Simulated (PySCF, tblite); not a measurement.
**C₅H₆F₂GeO: geometry, infrared bands and NMR shifts**

Wanted: the infrared bands and NMR shifts of C₅H₆F₂GeO (`F[CH](F)[GeH2]/[CH]=C1/C=CO1`), by calculation.

Computed with tblite 0.8.0 and PySCF 2.14.0, with density-fitted response routines of our own, on a single molecule in the gas phase. Atoms are numbered from 0 throughout.

**1. The starting structure**

15 atoms, charge 0, multiplicity 1; geometry from: force field or distance geometry start.

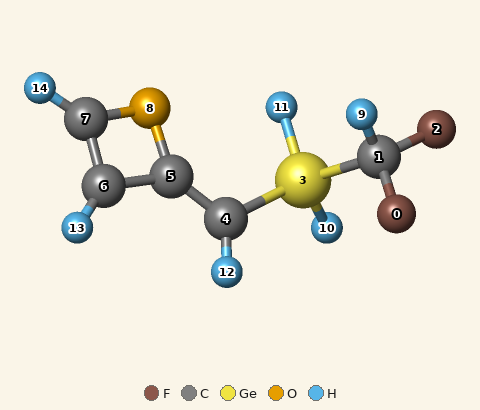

As it starts; fluorine brown, carbon grey, germanium yellow, oxygen amber, hydrogen blue, atoms numbered.

**2. Geometry optimisation with GFN2-xTB**

Job settings and geometry (Å):

```
{"job": {"kind": "relax", "xc": "GFN2-xTB", "basis": "xTB"}, "charge": 0, "multiplicity": 1}
F     -2.913900     1.363300    -0.523000
C     -2.633000     0.346900     0.362100
F     -3.769100    -0.326700     0.786300
Ge    -1.342000    -0.909700    -0.379900
C      0.188700     0.089900    -0.962200
C      1.254600     0.040100    -0.183000
C      2.592900     0.653000    -0.275300
C      2.926500     0.068000     0.886800
O      1.666800    -0.537700     1.005700
H     -2.219600     0.851400     1.274400
H     -1.926900    -1.819400    -1.467400
H     -0.964800    -1.859200     0.822500
H      0.182900     0.662700    -1.870800
H      3.121200     1.297900    -0.963200
H      3.831300     0.087300     1.465200
```

The run is started by

```sh
$ OMP_NUM_THREADS=1 python probes_run.py task.json out
```

One launch serves the whole session: the jobs run in the order shown.

Standard output:

```text
step      E/eV     max force
  0    -791.77610    2.456
  1    -792.01779    1.159
  2    -792.10959    0.862
  3    -792.16740    0.735
  4    -792.20879    0.718
  5    -792.24197    0.474
  6    -792.26040    0.368
  7    -792.27245    0.327
  8    -792.28250    0.338
  9    -792.29008    0.218
 10    -792.29594    0.188
 11    -792.30021    0.187
 12    -792.30536    0.250
 13    -792.31186    0.246
 14    -792.31768    0.222
 15    -792.32163    0.158
 16    -792.32426    0.131
 17    -792.32655    0.122
 18    -792.32839    0.091
 19    -792.32947    0.072
 20    -792.33013    0.079
 21    -792.33074    0.066
 22    -792.33141    0.080
 23    -792.33206    0.078
 24    -792.33264    0.059
 25    -792.33318    0.074
 26    -792.33381    0.068
 27    -792.33453    0.075
 28    -792.33528    0.076
 29    -792.33592    0.059
 30    -792.33640    0.056
 31    -792.33674    0.045
 32    -792.33702    0.040
 33    -792.33729    0.060
 34    -792.33760    0.063
 35    -792.33795    0.052
 36    -792.33827    0.049
 37    -792.33856    0.048
 38    -792.33885    0.056
 39    -792.33920    0.061
 40    -792.33957    0.046
 41    -792.33984    0.043
 42    -792.34002    0.030
 43    -792.34015    0.035
 44    -792.34030    0.032
 45    -792.34048    0.042
 46    -792.34064    0.035
 47    -792.34076    0.022
 48    -792.34084    0.022
 49    -792.34091    0.023
 50    -792.34100    0.028
 51    -792.34109    0.028
 52    -792.34116    0.023
 53    -792.34120    0.014
 54    -792.34123    0.014
 55    -792.34125    0.015
 56    -792.34129    0.018
 57    -792.34133    0.020
 58    -792.34138    0.021
 59    -792.34145    0.021
 60    -792.34155    0.033
 61    -792.34168    0.041
 62    -792.34183    0.035
 63    -792.34200    0.032
 64    -792.34223    0.041
 65    -792.34256    0.056
 66    -792.34302    0.078
 67    -792.34350    0.069
 68    -792.34401    0.062
 69    -792.34468    0.068
 70    -792.34575    0.107
 71    -792.34728    0.135
 72    -792.34895    0.118
 73    -792.35041    0.111
 74    -792.34284    0.381
 75    -792.35217    0.099
 76    -792.35287    0.089
 77    -792.35592    0.151
 78    -792.35644    0.120
 79    -792.35829    0.094
 80    -792.35912    0.128
 81    -792.36004    0.064
 82    -792.36102    0.064
 83    -792.36258    0.100
 84    -792.36355    0.090
 85    -792.36482    0.085
 86    -792.36559    0.085
 87    -792.36638    0.068
 88    -792.36706    0.070
 89    -792.36781    0.084
 90    -792.36873    0.082
 91    -792.36959    0.059
 92    -792.37016    0.067
 93    -792.37059    0.059
 94    -792.37091    0.044
 95    -792.37126    0.071
 96    -792.37147    0.029
 97    -792.37165    0.029
 98    -792.37182    0.031
 99    -792.37200    0.034
100    -792.37234    0.037
101    -792.37272    0.048
102    -792.37318    0.050
103    -792.37371    0.053
104    -792.37429    0.048
105    -792.37481    0.049
106    -792.37529    0.051
107    -792.37581    0.068
108    -792.37644    0.067
109    -792.37721    0.058
110    -792.37798    0.057
111    -792.37859    0.062
112    -792.37897    0.047
113    -792.37929    0.051
114    -792.37963    0.054
115    -792.38003    0.048
116    -792.38027    0.035
117    -792.38040    0.034
118    -792.38047    0.033
119    -792.38059    0.035
120    -792.38075    0.040
121    -792.38098    0.040
122    -792.38124    0.040
123    -792.38151    0.044
124    -792.38178    0.045
125    -792.38207    0.039
126    -792.38232    0.049
127    -792.38252    0.022
128    -792.38261    0.026
129    -792.38267    0.022
130    -792.38270    0.018
131    -792.38276    0.018
132    -792.38281    0.021
133    -792.38288    0.023
134    -792.38298    0.027
135    -792.38311    0.034
136    -792.38327    0.038
137    -792.38343    0.032
138    -792.38359    0.073
139    -792.38378    0.035
140    -792.38401    0.028
141    -792.38426    0.030
142    -792.38448    0.040
143    -792.38482    0.043
144    -792.38512    0.047
145    -792.38536    0.030
146    -792.38555    0.034
147    -792.38569    0.027
148    -792.38585    0.042
149    -792.38602    0.052
150    -792.38625    0.048
151    -792.38653    0.046
152    -792.38679    0.047
153    -792.38682    0.081
154    -792.38705    0.033
155    -792.38711    0.017
156    -792.38716    0.015
157    -792.38717    0.012
158    -792.38719    0.008
```

Along the way: (not every step is listed)

```
step  energy from step 0 (eV)  largest force (eV/Å)
   0                   0.0000                2.4555
   1                  -0.2417                1.1592
   2                  -0.3335                0.8620
   3                  -0.3913                0.7350
   4                  -0.4327                0.7176
   5                  -0.4659                0.4739
   6                  -0.4843                0.3682
   7                  -0.4964                0.3269
   8                  -0.5064                0.3376
  22                  -0.5553                0.0797
  36                  -0.5622                0.0493
  50                  -0.5649                0.0285
  64                  -0.5661                0.0413
  78                  -0.5803                0.1196
  92                  -0.5941                0.0674
 106                  -0.5992                0.0515
 120                  -0.6046                0.0401
 134                  -0.6069                0.0275
 148                  -0.6097                0.0425
 153                  -0.6107                0.0805
 154                  -0.6110                0.0329
 155                  -0.6110                0.0175
 156                  -0.6111                0.0146
 157                  -0.6111                0.0120
 158                  -0.6111                0.0077
```

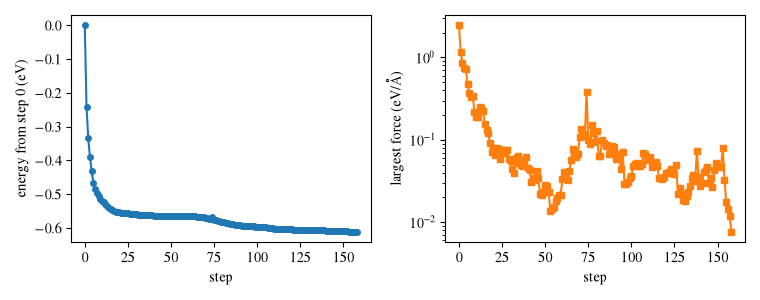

Energy and force, step by step.

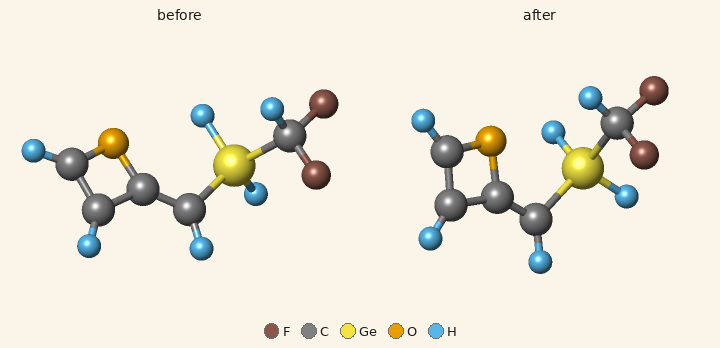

The geometry before (left) and after (right).

Close pairs (by a distance rule), those that changed most:

```
   bond  before (Å)  after (Å)  change (Å)
Ge3–H11       1.578      1.496      -0.082
 C1–Ge3       1.948      2.005      +0.057
Ge3–H10       1.534      1.499      -0.034
  C5–O8       1.384      1.418      +0.034
 Ge3–C4       1.919      1.952      +0.033
  C1–F2       1.387      1.360      -0.027
  C1–H9       1.121      1.096      -0.025
  F0–C1       1.377      1.361      -0.015
```

The final coordinates are the input of the step that follows.

**3. Infrared spectrum with GFN2-xTB**

Job settings and geometry (Å):

```
{"job": {"kind": "ir", "xc": "GFN2-xTB", "basis": "xTB"}, "charge": 0, "multiplicity": 1}
F     -2.427150     1.423004     0.028676
C     -2.118271     0.278778     0.698704
F     -3.295585    -0.217437     1.165554
Ge    -1.297855    -1.033526    -0.575974
C      0.285187    -0.211957    -1.368318
C      1.215578     0.116640    -0.492981
C      2.533449     0.707475    -0.256931
C      2.327210     0.445938     1.044478
O      1.064254    -0.129421     0.895634
H     -1.510071     0.558811     1.566697
H     -2.322125    -1.330186    -1.630099
H     -0.968634    -2.277856     0.186818
H      0.415931    -0.014887    -2.418764
H      3.293178     1.143880    -0.865542
H      2.800490     0.548734     2.000136
```

Standard output:

```text
mode    cm-1     km/mol
  1      26.0      1.64
  2      48.3      1.05
  3      65.0      0.37
  4     103.3      4.38
  5     140.4      7.03
  6     211.4      7.84
  7     231.6      7.19
  8     279.9      5.37
  9     350.2     16.24
 10     414.0     59.91
 11     484.8      6.46
 12     537.8     10.45
 13     633.9     72.80
 14     654.0     12.66
 15     662.8    158.22
 16     682.9     56.74
 17     710.1      0.86
 18     784.2     11.45
 19     786.7     27.81
 20     805.9     39.80
 21     806.2    128.99
 22     905.8     42.49
 23     971.2      9.19
 24     992.8    150.10
 25    1023.5     66.50
 26    1058.5     93.45
 27    1100.0     22.23
 28    1140.8      5.59
 29    1197.3     30.03
 30    1210.7     66.61
 31    1259.5      2.60
 32    1562.9     27.13
 33    1747.2     51.97
 34    1998.8    202.54
 35    2059.9    389.34
 36    2908.2     29.80
 37    3096.7      6.39
 38    3160.6      4.90
 39    3213.1     10.11
```

Which atoms move in the most intense modes:

```
cm⁻¹  km/mol                                atoms
 634    72.8                    H11 54 %, C1 14 %
 663   158.2          H11 27 %, H10 26 %, C4 16 %
 806   129.0         H10 30 %, H11 28 %, H14 21 %
 993   150.1            C1 62 %, F0 19 %, F2 16 %
1058    93.5            C1 53 %, F2 20 %, F0 18 %
1211    66.6  C7 27 %, O8 21 %, H14 14 %, C5 14 %
1999   202.5                   H10 61 %, H11 38 %
2060   389.3                   H11 60 %, H10 38 %
```

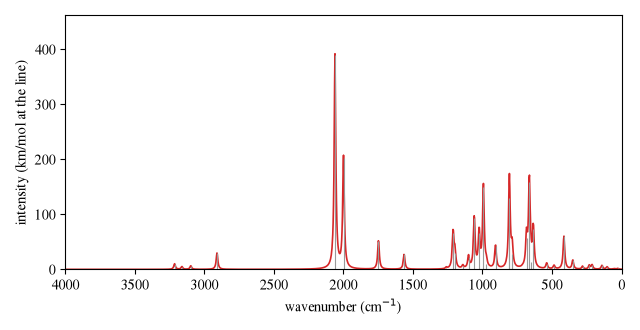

The infrared spectrum from these modes, unscaled. Lines are broadened to a width of 14 cm⁻¹ (Lorentzian).

**4. Shielding tensors: PBE0/pcSseg-1**

Settings changed since step 3:

```diff
@@ -1,2 +1,2 @@
-{"job": {"kind": "ir", "xc": "GFN2-xTB", "basis": "xTB"}, "charge": 0, "multiplicity": 1}
+{"job": {"kind": "nmr", "xc": "PBE0", "basis": "pcSseg-1"}, "charge": 0, "multiplicity": 1}
 F     -2.427150     1.423004     0.028676
```

With the program's defaults for keys left out, this is: GIAO PBE0/pcSseg-1 NMR shielding, non-relativistic, gas phase.

Standard output:

```text
coarse grid: 63928 points
cycle   1  E = -2544.7612708093  dE =  8.277e-01  |g| = 1.166e+00  |ddm| = 3.723e+00
cycle   2  E = -2544.6045608463  dE =  1.567e-01  |g| = 1.483e+00  |ddm| = 1.375e+00
cycle   3  E = -2544.9101027864  dE = -3.055e-01  |g| = 2.083e-01  |ddm| = 9.038e-01
cycle   4  E = -2544.9171831187  dE = -7.080e-03  |g| = 8.561e-02  |ddm| = 1.857e-01
cycle   5  E = -2544.9184101843  dE = -1.227e-03  |g| = 2.206e-02  |ddm| = 7.346e-02
cycle   6  E = -2544.9185054918  dE = -9.531e-05  |g| = 5.607e-03  |ddm| = 1.736e-02
cycle   7  E = -2544.9185109712  dE = -5.479e-06  |g| = 1.610e-03  |ddm| = 5.466e-03
final grid: 135728 points
cycle   8  E = -2544.9185054210  dE =  1.363e-06  |g| = 2.989e-03  |ddm| = 4.046e-03
cycle   9  E = -2544.9184995656  dE =  5.855e-06  |g| = 5.841e-03  |ddm| = 7.121e-03
cycle  10  E = -2544.9185074443  dE = -7.879e-06  |g| = 3.071e-04  |ddm| = 4.732e-03
cycle  11  E = -2544.9185074662  dE = -2.196e-08  |g| = 4.928e-05  |ddm| = 2.785e-04
cycle  12  E = -2544.9185074668  dE = -5.548e-10  |g| = 1.299e-05  |ddm| = 4.589e-05
converged SCF energy = -2544.9185074668

GIAO shielding tensors (ppm)
atom      isotropic    diamagn.    paramagn.     s11        s22        s33       span
  0 F      315.748     473.762    -158.014    190.768    316.747    439.730    248.962
  1 C       56.940     247.144    -190.204     36.242     64.808     69.769     33.527
  2 F      312.017     469.914    -157.897    192.020    314.688    429.343    237.323
  3 Ge    1513.787    2753.524   -1239.737   1454.697   1500.587   1586.077    131.380
  4 C       82.518     257.868    -175.350     -3.574     86.203    164.924    168.497
  5 C       14.330     253.352    -239.022    -98.326     66.181     75.134    173.460
  6 C       77.038     259.653    -182.615     -8.447     95.345    144.216    152.663
  7 C       15.076     251.611    -236.535    -86.914     33.884     98.256    185.170
  8 O      120.462     396.277    -275.814     70.389     96.247    194.750    124.360
  9 H       24.904      30.039      -5.136     22.572     25.162     26.978      4.406
 10 H       27.662      27.944      -0.282     21.383     22.714     38.889     17.507
 11 H       27.091      28.387      -1.296     20.831     22.310     38.132     17.302
 12 H       26.113      31.729      -5.616     23.905     26.190     28.244      4.339
 13 H       26.053      32.521      -6.468     24.933     25.303     27.923      2.990
 14 H       23.968      29.653      -5.685     23.527     23.726     24.652      1.126
```

It took 64 s on 1 thread of Arm Neoverse N1, shared host; peak memory 0.85 GiB.

The references, computed at this level on geometries of the same kind, shield at (ppm): 1H TMS 31.72, 13C TMS 186.9, 19F CFCl3 170.9, 17O H2O 336.1, 73Ge GeMe4 1331. Their shielding less the atom's gives the shift. The references are single molecules in the gas phase, so shifts against H2O, NH3, PH3, H3PO4 or CFCl3 are not on the usual liquid scales and can be off by tens of ppm. Atoms listed in one row are averaged.

```
   atoms                                                  environment  σ (ppm)  δ (ppm)
      C5                                 alkene carbon bearing oxygen     14.3    172.6
      C7                                 alkene carbon bearing oxygen     15.1    171.8
      C1                                  sp3 CH bonded to 2 F and Ge     56.9    130.0
      C6                β carbon of an enol-ether or enamine type C=C     77.0    109.9
      C4                β carbon of an enol-ether or enamine type C=C     82.5    104.4
     H14                  hydrogen on an alkene carbon bearing oxygen    23.97     7.75
      H9                   hydrogen on an sp3 CH bonded to 2 F and Ge    24.90     6.81
     H13  hydrogen on a β carbon of an enol-ether or enamine type C=C    26.05     5.66
     H12  hydrogen on a β carbon of an enol-ether or enamine type C=C    26.11     5.60
H10, H11                        hydrogen on a germanium bonded to 2 C    27.38     4.34
  F0, F2                                      fluorine of a CF2 group    313.9   -142.9
     Ge3                                 germanium bonded to 2 C, 2 H     1514     -183
      O8                                                 ether oxygen    120.5    215.6
```

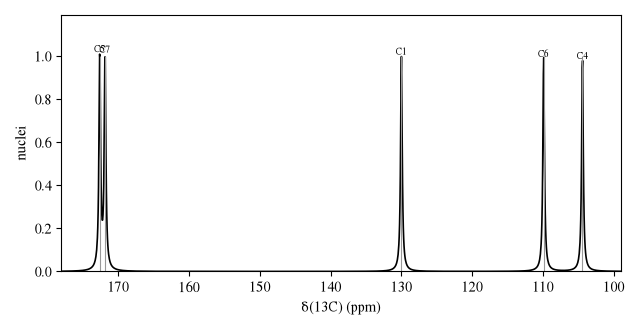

13C lines at the computed shifts, without couplings. Lines are broadened to a width of 0.27 ppm (Lorentzian).

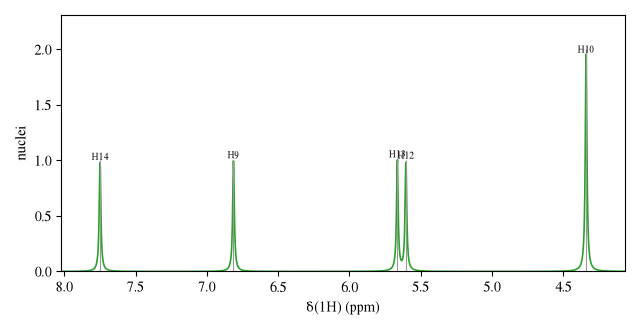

1H lines at the computed shifts, without couplings. Lines are broadened to a width of 0.01 ppm (Lorentzian).

The run also stored atomic charges by several schemes (e):

```
 atoms  Mulliken    IAO  Hirshfeld  ESP fit
F0, F2     -0.31  -0.30      -0.12    -0.19
    C1      0.28   0.22       0.06     0.17
   Ge3      0.50   0.64       0.32     0.28
    C4     -0.45  -0.44      -0.15    -0.46
    C5      0.38   0.23       0.06     0.45
    C6     -0.29  -0.27      -0.10    -0.60
    C7      0.24   0.08       0.05     0.17
    O8     -0.47  -0.38      -0.12    -0.33
```

ESP fit charges:

F0 -0.19; C1 0.17; F2 -0.20; Ge3 0.28; C4 -0.46; C5 0.45; C6 -0.60; C7 0.17; O8 -0.33; H9 0.12; H10 -0.03; H11 -0.05; H12 0.22; H13 0.28; H14 0.17

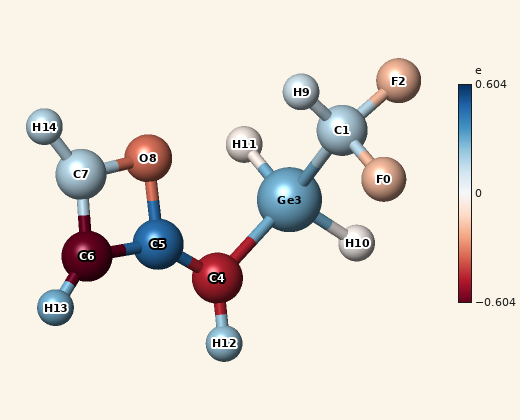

ESP fit charges, as colours on the atoms.

Mayer bond orders: F0–C1 0.90, C1–F2 0.91, C1–Ge3 0.86, Ge3–C4 0.86, C4–C5 1.71, C5–C6 1.00, C6–C7 1.73, C7–O8 0.97, O8–C5 0.87.

Ring of atoms C5, C6, C7, O8: NICS(0) -0.4, NICS(1) -0.9, NICS(1)zz 3.3 ppm (means of both faces).

**5. What came out**

| quantity | value |
| --- | --- |
| strongest single infrared mode (GFN2-xTB) | 2060 cm⁻¹, 389 km/mol |
| zero-point energy (GFN2-xTB) | 57.2 kcal/mol |
| 13C shifts against TMS (PBE0/pcSseg-1) | 172.6, 171.8, 130.0, 109.9, 104.4 ppm |
| 1H shifts against TMS (PBE0/pcSseg-1, means over atoms taken as alike) | 7.75, 6.81, 5.66, 5.60, 4.34 ppm |
| 19F shifts against CFCl3 (PBE0/pcSseg-1, means over atoms taken as alike) | -142.9 ppm |
| 73Ge shifts against GeMe4 (PBE0/pcSseg-1) | -183 ppm |
| 17O shifts against H2O (PBE0/pcSseg-1) | 215.6 ppm |

The optimisation took 158 steps and gained 0.611 eV; among the close pairs (by a distance rule), Ge3–H11 changed most, from 1.578 to 1.496 Å. All 39 modes are real, so the xTB geometry is a minimum. The strongest single mode, at 2060 cm⁻¹, moves mainly H11 and H10. Unscaled tight-binding wavenumbers are off by several per cent, some by more. Its intensities can rank the bands wrongly. H14 (hydrogen on an alkene carbon bearing oxygen) lies farthest downfield among hydrogen, at 7.75 ppm; attached to an sp2 carbon and in the plane of the double bond. At PBE0/pcSseg-1: Shielding is most anisotropic at F0, F2 (span 243 ppm, paramagnetic term -158 ppm). Spin-orbit coupling is left out, which matters for shieldings and couplings at and beside the heavy atoms.
